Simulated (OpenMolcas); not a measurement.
**A workflow on singlet S2**

Wanted: a series of 9 runs (HF/cc-pVTZ, CASSCF(12,8)/cc-pVTZ, CASPT2(12,8)/cc-pVTZ, CASPT2[IPEA 0](12,8)/cc-pVTZ, SC-NEVPT2(12,8)/cc-pVTZ, PC-NEVPT2(12,8)/cc-pVTZ, MC-PDFT[tPBE](12,8)/cc-pVTZ, MC-PDFT[ftPBE](12,8)/cc-pVTZ, and more) of singlet S2. 

The calculation is run with OpenMolcas 26.06.

### 1 The structure to begin with

S2: 2 atoms, total charge 0, spin state singlet. SMILES of the parent species: `S=S`. The bond length is the one measured for the parent species. That shape belongs to the parent species and isn't relaxed for this state.

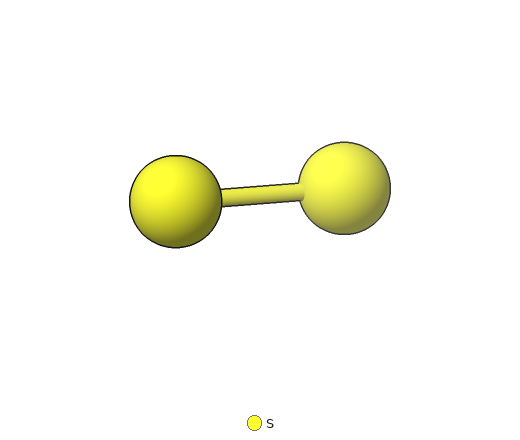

Viewed from a chosen angle; sulfur yellow.

### 2 A single-point energy at HF/cc-pVTZ (run 1)

The input, step1.input:

```
* S2 Hartree-Fock
&gateway
baslib = $CurrDir
coord
2
angstrom
S        0.000000       0.000000       0.000000
S        0.000000       0.000000       1.889200
basis = cc-pVTZ
group = NoSym
&seward
&scf
prorbitals = 1 2
```

The basis set cc-pVTZ is read from a file made from the Basis Set Exchange's data (not shown).

The run is started by

```sh
export MOLCAS_MEM=1860
pymolcas step1.input > step1.log
```

The program printed (excerpt; [...] marks lines left out):

```text
--- Start Module: gateway ---
[...]
--- Stop Module: gateway /rc=_RC_ALL_IS_WELL_ ---
--- Start Module: seward ---
[...]
      Basis functions           68
--- Stop Module: seward /rc=_RC_ALL_IS_WELL_ ---
[...]
--- Start Module: scf ---
[...]
       Convergence after   9 Iterations
[...]
::    Total SCF energy                               -795.0421418613
[...]
      Total spin, S                                     0.0000000000
[...]
      Total electronic charge=   32.000000
      Total            charge=   -0.000000
[...]
      Dipole Moment (debye):
      Origin of the operator (angstrom)=    0.0000    0.0000    0.9446
                   X= -2.2208E-15               Y= -3.1131E-15               Z=  2.5897E-13           Total=  2.5900E-13
      Quadrupole Moment (debye*angstrom):
[...]
--- Stop Module: scf /rc=_RC_ALL_IS_WELL_ ---
[...]
```

It took 2.4 s on 1 thread of Arm Neoverse V1, shared host; peak memory 0.41 GiB.

### 3 A single-point energy at CASSCF(12,8)/cc-pVTZ (run 2)

The input, step2.input:

```
&GATEWAY
 BasLib=$CurrDir
 Coord
 2
 angstrom
 S        0.000000       0.000000       0.000000
 S        0.000000       0.000000       1.889200
 Basis=cc-pVTZ
 Group=NoSym

&SEWARD

&RASSCF
 FileOrb=$CurrDir/step1.ScfOrb
 Spin=1
 Nactel=12 0 0
 Inactive=10
 Ras2=8
 OrbListing=Nothing
 OrbAppear=Compact
```

The basis set cc-pVTZ is read from a file made from the Basis Set Exchange's data (not shown).

The run is started by

```sh
export MOLCAS_MEM=1860
pymolcas step2.input > step2.log
```

The program printed (excerpt; [...] marks lines left out):

```text
--- Start Module: gateway ---
[...]
--- Stop Module: gateway /rc=_RC_ALL_IS_WELL_ ---
--- Start Module: seward ---
[...]
      Basis functions           68
--- Stop Module: seward /rc=_RC_ALL_IS_WELL_ ---
--- Start Module: rasscf ---
[...]
      Number of active orbitals                  8
[...]
      Spin quantum number                      0.0
[...]
      Active orbitals                            8
[...]
      Number of CSFs                           336
[...]
      Number of root(s) required                 1
[...]
      Convergence after 14 iterations
[...]
      printout of CI-coefficients larger than  0.05 for root  1
      energy=    -795.106337
      conf/sym  11111111     Coeff  Weight
             1  22222200   0.95617 0.91426
             4  22222020  -0.11257 0.01267
             6  22220220  -0.21299 0.04536
            46  22u2d2ud  -0.08620 0.00743
            48  22u2u2dd  -0.08957 0.00802
           145  22022202  -0.07142 0.00510
      Natural orbitals and occupation numbers for root  1
      sym 1:   1.997255   1.994625   1.971087   1.999068   1.889739   1.973702   0.141215   0.033308
      ************************************************************************************************************************
      *                                                    Final results                                                     *
[...]
::    RASSCF root number  1 Total energy:   -795.10633666
[...]
      Total electronic charge=   32.000000
      Total            charge=   -0.000000
[...]
      Dipole Moment (debye):
      Origin of the operator (angstrom)=    0.0000    0.0000    0.9446
                   X=  5.1864E-15               Y=  1.6489E-14               Z=  6.0204E-13           Total=  6.0228E-13
      Quadrupole Moment (debye*angstrom):
[...]
--- Stop Module: rasscf /rc=_RC_ALL_IS_WELL_ ---
[...]
```

Run time: 3.9 s. Hardware: 1 thread of Arm Neoverse V1, shared host; peak memory 0.41 GiB.

Runs 3 to 4 aren't shown in full; the table further down has their settings and results.

### 4 The energy at SC-NEVPT2(12,8)/cc-pVTZ (run 5)

The input, step5.inp:

```
>>> EXPORT MOLCAS_PRINT=2

&GATEWAY
  BasLib
  $CurrDir
  Coord
  2
  angstrom
  S        0.000000       0.000000       0.000000
  S        0.000000       0.000000       1.889200
  Basis
  cc-pVTZ
  Group
  NoSym

&SEWARD

&RASSCF
  FileOrb
  $CurrDir/step2.RasOrb
  Spin
  1
  Nactel
  12 0 0
  Inactive
  10
  Ras2
  8
  OrbListing
  Nothing
  OrbAppear
  Compact

&CASPT2
  SC-NEVPT2
  Frozen
  10
```

The basis set cc-pVTZ is read from a file made from the Basis Set Exchange's data (not shown).

The run is started by

```sh
export MOLCAS_MEM=1860
pymolcas step5.inp > step5.log
```

The program printed (excerpt; [...] marks lines left out):

```text
--- Start Module: gateway ---
[...]
--- Stop Module: gateway /rc=_RC_ALL_IS_WELL_ ---
[...]
      Basis functions           68
[...]
--- Start Module: rasscf ---
[...]
      Number of active orbitals                  8
[...]
      Spin quantum number                      0.0
[...]
      Active orbitals                            8
[...]
      Number of CSFs                           336
[...]
      Number of root(s) required                 1
[...]
      Convergence after  5 iterations
[...]
      printout of CI-coefficients larger than  0.05 for root  1
      energy=    -795.106337
      conf/sym  11111111     Coeff  Weight
             1  22222200  -0.95614 0.91421
             4  22222020   0.11276 0.01272
             6  22220220   0.21301 0.04537
            46  22u2d2ud   0.08619 0.00743
            48  22u2u2dd   0.08956 0.00802
           145  22022202   0.07141 0.00510
      Natural orbitals and occupation numbers for root  1
      sym 1:   1.997255   1.994627   1.971092   1.999065   1.889724   1.973616   0.141317   0.033303
      ************************************************************************************************************************
      *                                                    Final results                                                     *
[...]
::    RASSCF root number  1 Total energy:   -795.10633666
[...]
      Total electronic charge=   32.000000
      Total            charge=   -0.000000
[...]
      Dipole Moment (debye):
      Origin of the operator (angstrom)=    0.0000    0.0000    0.9446
                   X=  9.0987E-15               Y=  2.1219E-14               Z=  4.8624E-13           Total=  4.8679E-13
      Quadrupole Moment (debye*angstrom):
[...]
--- Stop Module: rasscf /rc=_RC_ALL_IS_WELL_ ---
[...]
--- Start Module: caspt2 ---
[...]
 ###    WARNING: User changed nr of frozen orbitals.                         ###
 ###############################################################################
[...]
      E2 (Variational):          -0.2551734934
[...]
      E2 (Variational):          -0.2507225074
      Total energy:            -795.3570591632
[...]
      Reference weight:           0.91347
[...]
::    SC-NEVPT2 Root  1     Total energy:   -795.35705916
[...]
--- Stop Module: caspt2 /rc=_RC_ALL_IS_WELL_ ---
[...]
```

Run time: 4.5 s. Hardware: 1 thread of Arm Neoverse V1, shared host; peak memory 0.41 GiB.

Runs 6 to 8 aren't shown in full; the table further down has their settings and results.

(Part 1 of 2 ends here.)
